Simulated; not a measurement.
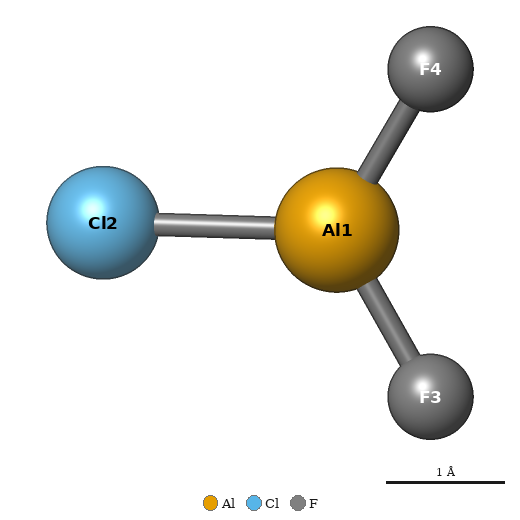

The view is orthographic, and the bar gives the scale. The geometry was computed by an optimisation with PBE0-D4/def2-TZVP.

Reconstruct the coordinates (Å) as seen: x to the right, y up, z towards the viewer, origin at the mean of the atomic positions.

```xyz
4
AlClF2
Al   0.10   0.00   0.03
Cl  -1.89   0.06  -0.51
F    0.90  -1.42   0.08
F    0.90   1.37   0.40
```

Cost: the PBE0-D4/def2-TZVP relaxation behind this (4 atoms in its input) needed 6 s (wall time) on 4 threads of Arm Neoverse V2. The host was shared, so the time is rough. The program was a development build.
